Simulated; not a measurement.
**Gallium, bcc: HSE06 at the PBE geometry**

How do the levels change when part of the exchange is made exact, and what does it cost? Spin polarisation is left out. The geometry was relaxed under PBE beforehand and is kept. Exact exchange is dear, so the k-mesh is coarse, and PBE is run on the same mesh for comparison.

Computed with the unnamed code (DFT, plane waves (420 eV) with PBE-made PAW files, scalar-relativistic; functionals as named at each step, unless a step says otherwise).

## 1. The system as given

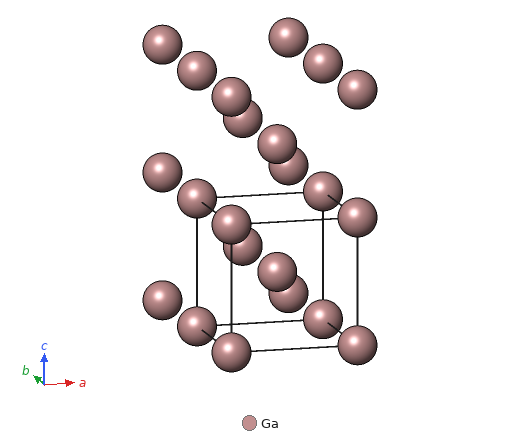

The structure, seen slightly off an axis (gallium pink). 1×2×2 conventional cells are drawn; the run uses a primitive one. Any atoms on the faces are drawn again on the opposite ones.

Coordinates:

```xyz
1
Lattice="-1.6864 1.6864 1.6864 1.6864 -1.6864 1.6864 1.6864 1.6864 -1.6864" Properties=species:S:1:pos:R:3 pbc="T T T"
Ga    0.0000    0.0000    0.0000
```

## 2. PBE on the coarse mesh

The run with PBE.

Input file input.yaml:

```yaml
crystal:
  lattice:
    - [-1.6864009917, 1.6864009917, 1.6864009917]
    - [1.6864009917, -1.6864009917, 1.6864009917]
    - [1.6864009917, 1.6864009917, -1.6864009917]
  atoms:
    - { symbol: Ga, position: [0.0, 0.0, 0.0] }
hamiltonian:
  xc: pbe
  pseudopotentials:
    kind: paw
    paw:
      Ga: "pseudopotentials/Ga.paw"
basis:
  ecutwfc: 420
  fft_grid_basis: typed
kpoints:
  mp_grid: { grid: [7, 7, 7], shift: [0, 0, 0] }
magnetization:
  spin_polarized: false
scf:
  occupations: { method: fermi_dirac, width: 0.1 }
output:
  write_density: true
  write_potential: true
  elf: true
  volumetric_format: npy
```

Started as:

```
$ dft run input.yaml --threads 4 --pin off --max-ram 8192MiB --backend cpu --events-out ev --progress --plain --runs-dir out
```

The program printed:

```text
Warning: RAYON_NUM_THREADS=4 ignored (pool sized by the plan → 4); use --threads N
Engine: dft, x86_64-unknown-linux-gnu
Pseudopotentials: kind: paw
Pseudopotential: Ga, paw, valence charge 13, recommended cutoff 420 eV (normal), <dir>
Functional definition: PBE
  parameter kappa = 0.804
  parameter beta = 0.06672455060314922
  exchange = pbe_x(kappa = kappa, mu = beta*pi^2/3)
  correlation = pbe_c(beta = beta)
Crystal: 1 atoms, lattice volume = 19.184 Å³
Basis set: ecut = 420 eV, 369 PW (Γ)
Bands: 11, of which v1, the nominal top of the filled ones, is band 7 counted from 1 (6 counted from 0)
Symmetry: 48 space group operations
Space group: Im-3m (ITA 229), of the structure as read, at distance tolerance 2.7e-5 Å
k-points: 20 of 343
Non-local potential: Ga, projectors of the file, l = 0: 2, l = 1: 2, l = 2: 3, l = 3: 1
PAW form: soft (Blöchl's): semilocal exchange-correlation on the pseudo side does not see the compensation charge
PAW one-centre angular grid: Ga, 590 points (default); XC on 64 Gauss nodes
Initial density: superposition of atomic densities (neutral atoms: chi_scale 0, normalization atom), corrected by the library's trained network
Initial wavefunctions: pseudopotential atomic-orbital guess
Functional: x = pbe(κ = 0.804, μ = 0.2195149727645171), c = pbe(β = 0.06672455060314922)
SCF iter   1: F=—  HF=-3782.966407 eV  |F-HF|=—  |Δ(HF+E_count)|=         —  Δρ=1.54e-3  dr2=1.26e-4  ethr=1.77e-3  ⟨swp⟩=5.0  Hψ=1301  notcnv=0
preconditioner: auto → none  [metal: Δε(μ)=0.065 eV  Ē_g=21.480 eV  σ=0.100 eV  W_gap=0.16  n_scr=0 (ndim 8)  ℏωp=30.6 eV  f_vac=0.000  D(μ)=0.73/eV (n_scr^D=0)]
SCF iter   2: F=—  HF=-3782.966304 eV  |F-HF|=—  |Δ(HF+E_count)|=   1.02e-4  Δρ=4.79e-4  dr2=3.07e-5  ethr=9.67e-7  ⟨swp⟩=2.0  Hψ=462  notcnv=0
SCF iter   3: F=—  HF=-3782.966293 eV  |F-HF|=—  |Δ(HF+E_count)|=   1.19e-5  Δρ=3.68e-4  dr2=7.22e-6  ethr=2.36e-7  ⟨swp⟩=2.0  Hψ=345  notcnv=0  defer=1
SCF iter   4: F=—  HF=-3782.966293 eV  |F-HF|=—  |Δ(HF+E_count)|=   7.88e-7  Δρ=1.12e-4  dr2=1.13e-6  ethr=5.55e-8  ⟨swp⟩=2.0  Hψ=344  notcnv=0  defer=1
iter 5 did not close the SCF: its close was put off for the readings that it lacked (scf_convergence_deferred on its scf_iter line)
SCF iter   5: F=-3782.966292 eV  HF=-3782.966292 eV  |F-HF|=5.23e-8  |Δ(HF+E_count)|=   8.97e-7  Δρ=1.82e-5  dr2=3.54e-8  ethr=8.69e-9  ⟨swp⟩=2.0  Hψ=320  notcnv=0  defer=1
SCF iter   6: F=-3782.966292 eV  HF=-3782.966292 eV  |F-HF|=6.95e-10  |Δ(HF+E_count)|=   1.60e-8  Δρ=1.99e-6  dr2=3.56e-10  ethr=2.72e-10  ⟨swp⟩=1.6  Hψ=721  notcnv=0
SCF 1 converged in 6 iterations: F = -3782.966292 eV  dr2 = 3.56e-10
SCF converged after 6 iterations
Free energy (F): -3782.966292 eV
Harris-Foulkes:  -3782.966292 eV  (|F-HF|=6.95e-10)
Internal energy: -3782.944544 eV  (E = F + TS)
E sigma→0 (E₀):  -3782.955418 eV
Entropy (-TS):   -0.021748 eV (-21.748 meV/atom)
Fermi energy:    9.620186 eV
--- Per-component energies (eV) ---
  E_band       = -37.563076
  E_kinetic    = 114.465805
  E_local      = -1793.008577  (includes V_loc(G=0)·N_el)
  E_nonlocal   = 421.965392
  E_hartree    = 841.082907
  E_xc         = -69.378236
  E_vxc        = -58.088355  (∫ρ·V_xc dr)
  E_paw        = -1985.183994  (= ΣΔE_a)
  E_vpaw       = -405.061939  (= ΣTr[D̂ρ^β])
  E_aug_tail   = -0.000141  (compensation charges beyond the density's cutoff)
  E_ewald      = -1312.887701
  E_smearing   = -0.021748  (= −TS)
  E_closure    = -0.000000  (closes the sum)
  Σ components = -3782.966292   (vs F -3782.966292, Δ=0.00e0)
--- Band table (eV; the first three rows and the last of 20) ---
  k-point 0: bands = ["-5.3930", "-5.3930", "-5.3930", "-5.2131", "-5.2131", "-1.4058", "21.8750", "21.8750", "21.8750", "26.3017", "26.3017"]
  k-point 1: bands = ["-5.4082", "-5.3846", "-5.3397", "-5.2273", "-5.2132", "-0.8558", "18.0045", "20.0056", "21.0469", "23.6829", "23.7447"]
  k-point 2: bands = ["-5.4423", "-5.3992", "-5.2377", "-5.2170", "-5.2128", "0.8128", "12.4076", "17.8009", "19.5242", "21.8491", "22.0036"]
  k-point 19: bands = ["-5.4732", "-5.4609", "-5.1485", "-5.1485", "-5.1408", "8.2784", "11.4235", "11.4235", "12.2435", "15.4791", "17.3842"]
```

Run time: 0.2 s. Hardware: 4 threads of Intel Xeon Platinum 8559C (Emerald Rapids), shared host; peak memory 0.31 GiB.

The maps below are laid out on this run's own conventional cell (a, b, c = 3.373, 3.373, 3.373 Å).

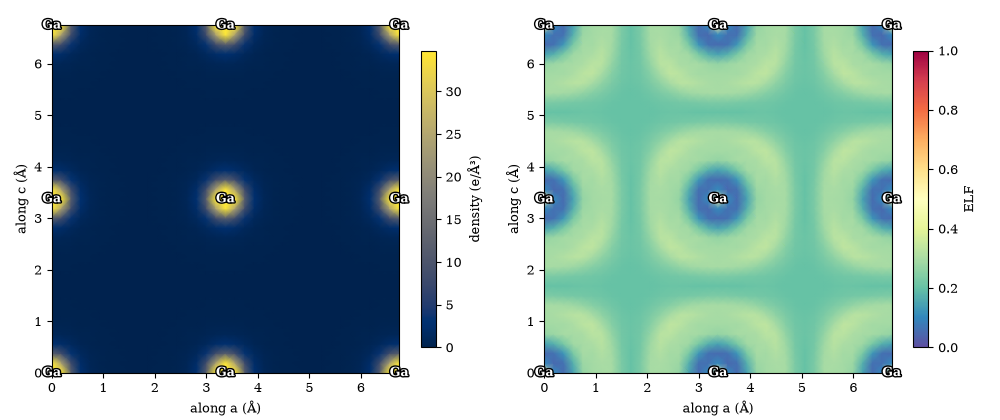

Density (left) and ELF (right) in a lattice plane of the grid's cell (edges 3.37 and 3.37 Å, at 0.000 of the third edge), which holds Ga. Only atoms in the plane are labelled; the density scale stops at 34.79 e/Å³. Both are smooth fields of the valence electrons: close to the nuclei they are not physical.

## 3. HSE06, coarse mesh

The run with HSE06.

input.yaml: that of step 2 with these lines changed.

```diff
@@ -8,3 +8,3 @@
 hamiltonian:
-  xc: pbe
+  xc: hse06
   pseudopotentials:
@@ -22,6 +22 @@
   occupations: { method: fermi_dirac, width: 0.1 }
-output:
-  write_density: true
-  write_potential: true
-  elf: true
-  volumetric_format: npy
```

Started as:

```
$ dft run input.yaml --threads 4 --pin off --max-ram 8192MiB --backend cpu --events-out ev --progress --plain --runs-dir out
```

The program printed:

```text
Warning: RAYON_NUM_THREADS=4 ignored (pool sized by the plan → 4); use --threads N
Engine: dft, x86_64-unknown-linux-gnu
Pseudopotentials: kind: paw
Pseudopotential: Ga, paw, valence charge 13, recommended cutoff 420 eV (normal), <dir>
Functional definition: HSE06
  parameter a = 0.25
  parameter omega = 0.11/bohr
  exchange = pbe_x - a*pbe_x_sr(omega) + a*exact_x_sr(omega)
  correlation = pbe_c
Crystal: 1 atoms, lattice volume = 19.184 Å³
Basis set: ecut = 420 eV, 369 PW (Γ)
Bands: 11, of which v1, the nominal top of the filled ones, is band 7 counted from 1 (6 counted from 0)
Symmetry: 48 space group operations
Space group: Im-3m (ITA 229), of the structure as read, at distance tolerance 2.7e-5 Å
k-points: 20 of 343
Non-local potential: Ga, projectors of the file, l = 0: 2, l = 1: 2, l = 2: 3, l = 3: 1
PAW form: soft (Blöchl's): semilocal exchange-correlation on the pseudo side does not see the compensation charge
PAW frozen core: Ga, regenerated for the run's functional, and the local potential with it (the file was generated under x = pbe(κ = 0.804, μ = 0.2195149727645171), c = pbe(β = 0.06672455060314922))
PAW one-centre angular grid: Ga, 590 points (default); XC on 64 Gauss nodes
Initial density: superposition of atomic densities (neutral atoms: chi_scale 0, normalization atom), corrected by the library's trained network
Initial wavefunctions: pseudopotential atomic-orbital guess
Functional: x = pbe(κ = 0.804, μ = 0.2195149727645171), c = pbe(β = 0.06672455060314922), warm-up for x = pbe(κ = 0.804, μ = 0.2195149727645171) + 0.25 (exact − pbe) at short range (hse, ω = 0.20786987370883472 Å⁻¹), c = pbe(β = 0.06672455060314922); HSE06 as pw.x's `hse` composes it (authors' and Libxc's form: `xc: wpbeh`)
SCF iter   1: F=—  HF=-3782.966725 eV  |F-HF|=—  |Δ(HF+E_count)|=         —  Δρ=1.57e-3  dr2=1.36e-4  ethr=1.77e-3  ⟨swp⟩=7.5  Hψ=939  notcnv=0
preconditioner: auto → none  [metal: Δε(μ)=0.066 eV  Ē_g=21.488 eV  σ=0.100 eV  W_gap=0.16  n_scr=0 (ndim 8)  ℏωp=30.6 eV  f_vac=0.000  D(μ)=0.73/eV (n_scr^D=0)]
SCF iter   2: F=—  HF=-3782.966764 eV  |F-HF|=—  |Δ(HF+E_count)|=   3.89e-5  Δρ=6.05e-4  dr2=2.58e-5  ethr=1.05e-6  ⟨swp⟩=3.9  Hψ=511  notcnv=0
SCF iter   3: F=—  HF=-3782.966775 eV  |F-HF|=—  |Δ(HF+E_count)|=   1.08e-5  Δρ=2.53e-4  dr2=3.96e-6  ethr=1.99e-7  ⟨swp⟩=3.0  Hψ=451  notcnv=0
iter 4 solved again at ethr=1.22e-10 eV; its pass at ethr=3.04e-8 eV (dr2=1.58e-8 eV) is discarded
SCF iter   4: F=—  HF=-3782.966773 eV  |F-HF|=—  |Δ(HF+E_count)|=   1.97e-6  Δρ=1.40e-5  dr2=1.61e-8  ethr=1.22e-10  ⟨swp⟩=3.6  Hψ=875  notcnv=0
SCF iter   5: F=—  HF=-3782.966773 eV  |F-HF|=—  |Δ(HF+E_count)|=   3.15e-8  Δρ=2.45e-6  dr2=5.13e-10  ethr=1.22e-10  ⟨swp⟩=3.5  Hψ=395  notcnv=0
SCF iter   6: F=-3782.966773 eV  HF=-3782.966773 eV  |F-HF|=5.00e-12  |Δ(HF+E_count)|=  1.73e-10  Δρ=6.07e-7  dr2=3.29e-11  ethr=3.94e-12  ⟨swp⟩=4.0  Hψ=550  notcnv=0
SCF 1 converged in 6 iterations: F = -3782.966773 eV  dr2 = 3.29e-11
Initial density: handed on by an earlier stage of this run
Initial wavefunctions: those handed on with the density
Functional: x = pbe(κ = 0.804, μ = 0.2195149727645171) + 0.25 (exact − pbe) at short range (hse, ω = 0.20786987370883472 Å⁻¹), c = pbe(β = 0.06672455060314922); HSE06 as pw.x's `hse` composes it (authors' and Libxc's form: `xc: wpbeh`)
Exchange kernel: α = 0.2500, screened, ω = 0.2079 Å⁻¹, Wigner–Seitz truncation, v(0) = 1045.1932 eV·Å³, q-mesh 7×7×7, nearest image of the exchange supercell L = 20.45 Å, pair-density grid 12×12×12, without the augmentation charges, whose exchange is taken in its separable form by FFT convolution over the k-point mesh (sized by the pseudopotential files, 16×16×16 at the most), smooth part of the exact exchange by density-matrix convolution
Frozen-core exchange: fock
iter 1 solved again at ethr=1.17e-4 eV; its pass at ethr=1.00e-1 eV (dr2=1.52e-2 eV) is discarded
SCF iter   1: F=—  HF=-3783.354095 eV  |F-HF|=—  |Δ(HF+E_count)|=         —  Δρ=1.74e-2  dr2=2.43e-2  ethr=1.17e-4  ⟨swp⟩=4.0  Hψ=1102  notcnv=0
eigensolver tolerance schedule calibrated: the retry pair's looser diagonalisation under-reported the residual by θ = 0.31 (0.11/decade); ethr = c·dr2/N_el runs at the constant in force after the calibration composes with the one it found (an armed cap, an earlier calibration), c = 8.9e-2
preconditioner: auto → none  [metal: Δε(μ)=0.111 eV  Ē_g=24.912 eV  σ=0.100 eV  W_gap=0.27  n_scr=0 (ndim 8)  ℏωp=30.6 eV  f_vac=0.000  D(μ)=0.72/eV (n_scr^D=0)]
SCF iter   2: F=—  HF=-3783.339577 eV  |F-HF|=—  |Δ(HF+E_count)|=   1.45e-2  Δρ=2.40e-3  dr2=9.15e-4  ethr=1.17e-4  ⟨swp⟩=4.0  Hψ=633  notcnv=0
SCF iter   3: F=—  HF=-3783.343190 eV  |F-HF|=—  |Δ(HF+E_count)|=   3.61e-3  Δρ=3.68e-3  dr2=8.45e-4  ethr=3.88e-6  ⟨swp⟩=4.0  Hψ=600  notcnv=0
SCF iter   4: F=—  HF=-3783.343211 eV  |F-HF|=—  |Δ(HF+E_count)|=   2.18e-5  Δρ=1.57e-3  dr2=1.92e-4  ethr=3.88e-6  ⟨swp⟩=2.0  Hψ=353  notcnv=0
SCF iter   5: F=—  HF=-3783.343244 eV  |F-HF|=—  |Δ(HF+E_count)|=   3.23e-5  Δρ=1.38e-4  dr2=9.83e-6  ethr=1.00e-6  ⟨swp⟩=3.0  Hψ=374  notcnv=0
SCF iter   6: F=—  HF=-3783.343373 eV  |F-HF|=—  |Δ(HF+E_count)|=   1.29e-4  Δρ=2.22e-4  dr2=3.31e-6  ethr=8.03e-9  ⟨swp⟩=4.0  Hψ=725  notcnv=0
SCF iter   7: F=-3783.343368 eV  HF=-3783.343368 eV  |F-HF|=1.51e-7  |Δ(HF+E_count)|=   4.77e-6  Δρ=4.50e-5  dr2=2.28e-7  ethr=8.03e-9  ⟨swp⟩=4.0  Hψ=589  notcnv=0
SCF 2 stopped early in 7 iterations: F = -3783.343368 eV  dr2 = 2.28e-7
hybrid outer 1: dexx = +4.362e-3 eV, tail = 1.60e-5 eV
Exchange kernel: α = 0.2500, screened, ω = 0.2079 Å⁻¹, Wigner–Seitz truncation, v(0) = 1045.1932 eV·Å³, q-mesh 7×7×7, nearest image of the exchange supercell L = 20.45 Å, pair-density grid 12×12×12, without the augmentation charges, whose exchange is taken in its separable form by FFT convolution over the k-point mesh (sized by the pseudopotential files, 16×16×16 at the most), smooth part of the exact exchange by density-matrix convolution
Frozen-core exchange: fock
SCF iter   1: F=—  HF=-3783.343218 eV  |F-HF|=—  |Δ(HF+E_count)|=         —  Δρ=2.24e-5  dr2=5.71e-8  ethr=6.16e-7  ⟨swp⟩=3.1  Hψ=477  notcnv=0
preconditioner: auto → none  [metal: Δε(μ)=0.133 eV  Ē_g=24.621 eV  σ=0.100 eV  W_gap=0.32  n_scr=0 (ndim 8)  ℏωp=30.6 eV  f_vac=0.000  D(μ)=0.71/eV (n_scr^D=0)]
SCF iter   2: F=—  HF=-3783.343219 eV  |F-HF|=—  |Δ(HF+E_count)|=   6.60e-7  Δρ=8.51e-6  dr2=2.33e-8  ethr=2.86e-10  ⟨swp⟩=4.0  Hψ=679  notcnv=0
SCF iter   3: F=-3783.343219 eV  HF=-3783.343219 eV  |F-HF|=1.30e-8  |Δ(HF+E_count)|=   5.00e-8  Δρ=2.58e-6  dr2=1.74e-8  ethr=4.61e-11  ⟨swp⟩=4.0  Hψ=594  notcnv=0
SCF 3 converged in 3 iterations: F = -3783.343219 eV  dr2 = 1.74e-8
hybrid outer 2: dexx = +1.441e-7 eV, tail = 8.13e-8 eV, Δε = 4.34e-3 eV (about 3.58e-4 eV left of the loop's levels)
hybrid SCF converged: 2 outer / 10 inner (+6 warm-up), last move |dexx| = 1.44e-7 eV, tail = 8.13e-8 eV
Stability not checked: this state was not tested for a lower state beside it, because the functional holds exact exchange (a hybrid, or Hartree-Fock), whose exchange loop this test does not read (fock_operator; see scf.lower_state_search)
Free energy (F): -3783.343219 eV
Frozen-core exchange: fock
Harris-Foulkes:  -3783.343219 eV  (|F-HF|=1.30e-8)
Internal energy: -3783.321999 eV  (E = F + TS)
E sigma→0 (E₀):  -3783.332609 eV
Entropy (-TS):   -0.021220 eV (-21.220 meV/atom)
Fermi energy:    9.630093 eV
--- Per-component energies (eV) ---
  E_band       = -69.241731
  E_kinetic    = 113.508643
  E_local      = -1796.646044  (includes V_loc(G=0)·N_el)
  E_nonlocal   = 423.075445
  E_hartree    = 845.731795
  E_xc         = -55.711053
  E_vxc        = -46.480653  (∫ρ·V_xc dr)
  E_exx        = -47.656796  (= α·E_x^exact, valence–valence)
  E_paw        = -1952.848391  (= ΣΔE_a)
  E_vpaw       = -358.850089  (= ΣTr[D̂ρ^β])
  E_aug_tail   = -0.000143  (compensation charges beyond the density's cutoff)
  E_ewald      = -1312.887701
  E_core_change = 0.112246  (= ΣΔE_core)
  E_smearing   = -0.021220  (= −TS)
  E_closure    = -0.000000  (closes the sum)
  Σ components = -3783.343219   (vs F -3783.343219, Δ=-4.55e-13)
--- Band table (eV; the first three rows and the last of 20) ---
  k-point 0: bands = ["-8.3886", "-8.3886", "-8.3886", "-8.2133", "-8.2133", "-2.8498", "23.0700", "23.0700", "23.0700"]
  k-point 1: bands = ["-8.4030", "-8.3795", "-8.3364", "-8.2268", "-8.2136", "-2.2340", "18.8555", "21.0210", "22.1139"]
  k-point 2: bands = ["-8.4354", "-8.3889", "-8.2371", "-8.2166", "-8.2140", "-0.3605", "12.7847", "18.6743", "20.4277"]
  k-point 19: bands = ["-8.4605", "-8.4485", "-8.1489", "-8.1489", "-8.1417", "8.1926", "11.6724", "11.6724", "12.7136"]
  guard bands above this table: 2 of the run's 11 bands. The solve was not asked for them (output.publish_guard_bands: true or output.eigenvalues: true publishes all)
```

Wall time 2.5 s (4 threads of Intel Xeon Platinum 8559C (Emerald Rapids), shared host); peak memory 0.85 GiB.

## 4. Side by side

```tsv
functional	gap on the mesh	Fermi energy (eV)	SCF cycles	exchange loops	CPU time
PBE	none (levels filled in part)	9.620	6	-	0.4 s
HSE06	none (levels filled in part)	9.630	16	2	6.9 s
```

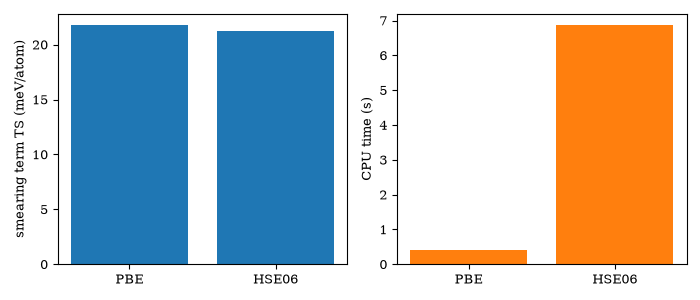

Smearing term and CPU time by functional.

## 5. Summary of results

```
                          quantity                         value
                          PBE: gap  none (levels filled in part)
                        HSE06: gap  none (levels filled in part)
 HSE06: SCF cycles, exchange loops                         16, 2
  HSE06: CPU time over that of PBE                            17
HSE06: relative to alpha-Ga (Cmce)                  +85 meV/atom
```

**Reading.** Neither PBE nor HSE06 shows a clean gap on this mesh. HSE06 cost 17 times the CPU time of PBE. The exchange operator of HSE06 was renewed in 2 outer loops. To compare with dense-mesh energies, the change of PBE from this mesh and smearing to its dense run (-28.2 meV/atom, from a run not shown) is added. Under HSE06 it lies 85 meV/atom above alpha-Ga (Cmce) (computed apart in the same way); on such meshes a few tens of meV are uncertain for metals. Absolute energies differ from functional to functional, by eV per atom at times, and say nothing by themselves.
